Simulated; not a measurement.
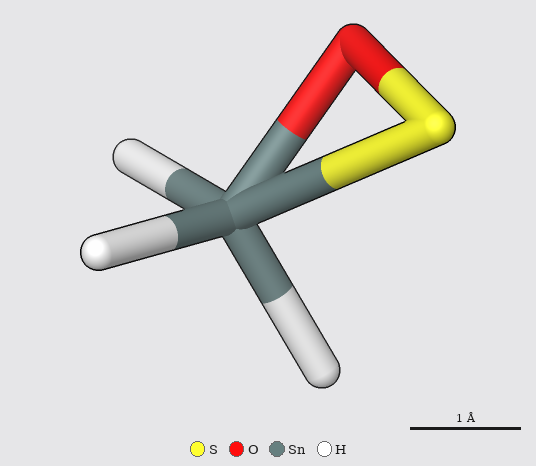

Figure made from data computed with an electronic-structure code.

Stick drawing of a structure. Every bond is drawn as one stick, whatever its order.

State: charge −1, singlet.

Identify the structure.

It has 6 atoms: 3 hydrogen, 1 oxygen, 1 sulfur and 1 tin (H₃OSSn⁻). This geometry has Cs symmetry.

The PBE0-D4/def2-TZVPD run behind this (6 atoms in its input) took 33 s on 2 threads of Arm Neoverse V1. The host was shared, so the time is rough. The program was a development build.
